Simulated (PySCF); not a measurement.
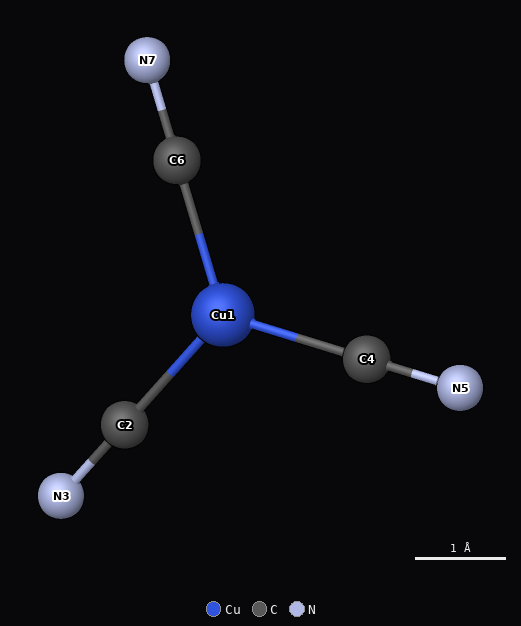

Fig. 1: The structure as given in the input (ball-and-stick view, seen at a tilt; atoms are numbered from 1 in the order of the input). Sticks mark near contacts. Bond lengths as drawn: C–Cu 1.80 Å and C–N 1.17 Å.

Geometry relaxation, with input and output: C$_{3}$CuN$_{3}$ (charge −2)

System: C$_{3}$CuN$_{3}$, charge −2.
Method: PBE0-D3(BJ)/ma-def2-SVP geometry optimisation, gas phase (PySCF 2.14.0).

## The input
```
{"job": {"xc": "PBE0", "basis": "ma-def2-SVP", "d3": "d3bj", "grid": 1, "kind": "geom"}, "charge": -2, "multiplicity": 1}
Cu     0.000689     0.004434    -0.005201
C      1.803997     0.013233    -0.004142
N      2.973294     0.017022    -0.004997
C     -0.914800     1.558535    -0.014185
N     -1.508554     2.565875    -0.021430
C     -0.886615    -1.565493    -0.002151
N     -1.461355    -2.583796    -0.002060
```

The first line tells a small driver script what to run in PySCF; the rest is the geometry in Å.

Hardware: 1 CPU thread, shared host.

Command:
```bash
OMP_NUM_THREADS=1 python <driver script> task.json out
```

## What the program printed
```
step   0  E = -1918.09591373  max force = 0.034048
step   1  E = -1918.11747846  max force = 0.016655
step   2  E = -1918.12137359  max force = 0.005597
step   3  E = -1918.12195606  max force = 0.001147
step   4  E = -1918.12198030  max force = 0.000098
step   5  E = -1918.12198031  max force = 0.000019
optimisation converged
```

## Trajectory as extended XYZ (Å, eV, eV/Å), 6 frames, from step=0 to step=5
```
7
Properties=species:S:1:pos:R:3:forces:R:3 step=0 energy=-52194.04833
Cu    0.0007    0.0044   -0.0052   -0.0030   0.0162   0.0038
C     1.8040    0.0132   -0.0041    1.7508   0.0174   0.0033
N     2.9733    0.0170   -0.0050    1.0436   0.0031   0.0001
C    -0.9148    1.5585   -0.0142   -0.8814   1.5105  -0.0075
N    -1.5086    2.5659   -0.0214   -0.5296   0.9001  -0.0065
C    -0.8866   -1.5655   -0.0022   -0.8687  -1.5350   0.0057
N    -1.4614   -2.5838   -0.0021   -0.5117  -0.9123   0.0011
7
Properties=species:S:1:pos:R:3:forces:R:3 step=1 energy=-52194.63514
Cu    0.0000    0.0038   -0.0056   -0.0052   0.0032   0.0001
C     1.9098    0.0146   -0.0041    0.8564   0.0072   0.0010
N     3.0856    0.0192   -0.0046    0.1094   0.0013   0.0007
C    -0.9679    1.6508   -0.0149   -0.4330   0.7385  -0.0043
N    -1.5638    2.6644   -0.0219   -0.0524   0.0935  -0.0007
C    -0.9394   -1.6597   -0.0018   -0.4243  -0.7480   0.0021
N    -1.5166   -2.6840   -0.0014   -0.0508  -0.0956   0.0011
7
Properties=species:S:1:pos:R:3:forces:R:3 step=2 energy=-52194.74113
Cu   -0.0011    0.0028   -0.0063   -0.0031   0.0004  -0.0004
C     1.9655    0.0155   -0.0041    0.2878   0.0025   0.0003
N     3.1413    0.0215   -0.0040    0.0346   0.0011   0.0006
C    -0.9960    1.6994   -0.0161   -0.1455   0.2471  -0.0018
N    -1.5899    2.7142   -0.0231   -0.0159   0.0302  -0.0003
C    -0.9673   -1.7106   -0.0015   -0.1431  -0.2517   0.0007
N    -1.5429   -2.7359   -0.0001   -0.0148  -0.0296   0.0009
7
Properties=species:S:1:pos:R:3:forces:R:3 step=3 energy=-52194.75698
Cu   -0.0019    0.0020   -0.0069   -0.0019  -0.0005  -0.0003
C     1.9930    0.0163   -0.0040    0.0590   0.0006   0.0000
N     3.1688    0.0237   -0.0031    0.0049   0.0007   0.0004
C    -1.0102    1.7236   -0.0175   -0.0299   0.0499  -0.0008
N    -1.6025    2.7393   -0.0247   -0.0017   0.0044  -0.0002
C    -0.9811   -1.7365   -0.0009   -0.0288  -0.0506   0.0001
N    -1.5553   -2.7625    0.0016   -0.0015  -0.0044   0.0008
7
Properties=species:S:1:pos:R:3:forces:R:3 step=4 energy=-52194.75764
Cu   -0.0024    0.0017   -0.0072   -0.0012  -0.0005  -0.0002
C     1.9996    0.0169   -0.0039    0.0051   0.0002   0.0000
N     3.1753    0.0251   -0.0025    0.0009   0.0005   0.0003
C    -1.0139    1.7294   -0.0186   -0.0028   0.0039  -0.0006
N    -1.6056    2.7454   -0.0261    0.0000   0.0007  -0.0003
C    -0.9843   -1.7432   -0.0004   -0.0023  -0.0043   0.0001
N    -1.5578   -2.7696    0.0030    0.0003  -0.0004   0.0006
7
Properties=species:S:1:pos:R:3:forces:R:3 step=5 energy=-52194.75764
Cu   -0.0026    0.0016   -0.0073   -0.0010  -0.0005  -0.0002
C     2.0001    0.0173   -0.0037    0.0003   0.0002   0.0000
N     3.1758    0.0260   -0.0020    0.0000   0.0004   0.0003
C    -1.0145    1.7298   -0.0194   -0.0004   0.0000  -0.0006
N    -1.6060    2.7459   -0.0274    0.0003  -0.0002  -0.0003
C    -0.9844   -1.7441    0.0002    0.0001  -0.0003   0.0002
N    -1.5575   -2.7707    0.0041    0.0006   0.0003   0.0005
```

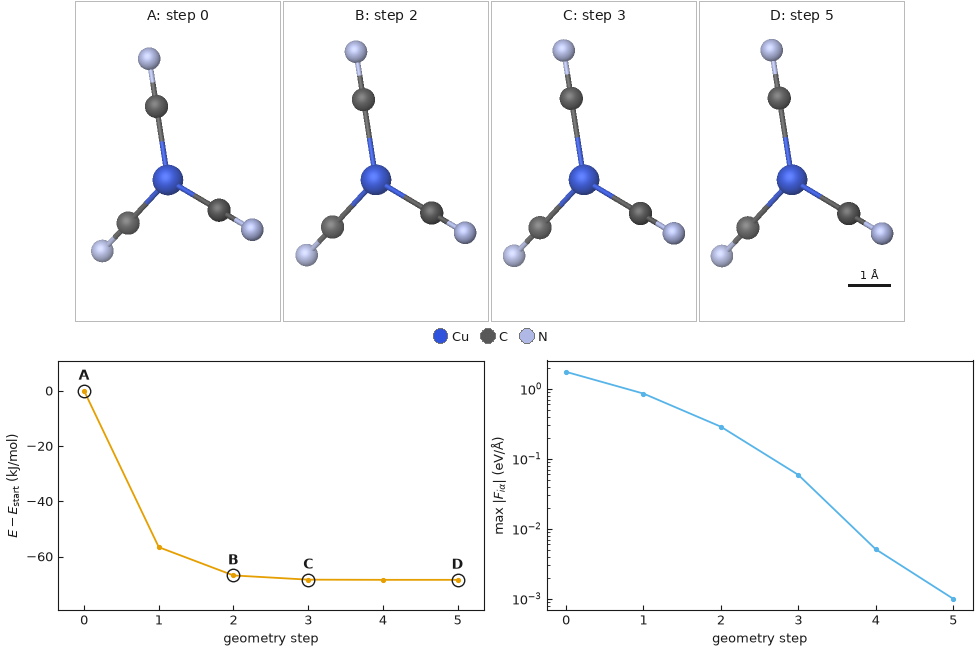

Fig. 2: Frames of the relaxation (ball-and-stick view, seen at a tilt) above the curves, on which the letters mark them (steps are counted from 0).

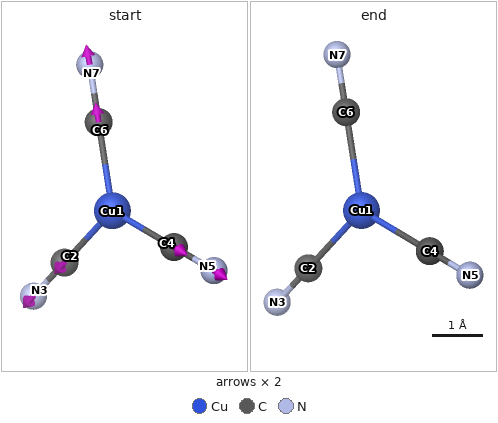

Fig. 3: Before (left) and after (right) the relaxation, at one scale (ball-and-stick view, seen at a tilt). The pink arrows give the displacements, magnified 2 times. The largest moves after the best rigid fit, 0.21 Å, are those of N5 and N7. Largest moves by element: N 0.21 Å, C 0.20 Å. Cu stays in place. Distances before and after: Cu1–C2 1.803 → 2.003 Å, C2–N3 1.169 → 1.176 Å. After 5 geometry steps the energy has fallen by 68.4 kJ/mol. The largest force component goes from 1.8 to 0.001 eV/Å. (Atoms are counted from 1 in the order of the input.)

## Results in brief

```csv
quantity,value
outcome,converged
total energy,−1918.121980 hartree
point group,D3h
wall time,30 s
peak memory,0.56 GiB
```

Hardware used: one thread of Intel Xeon 6975P-C. The machine was shared with other jobs.
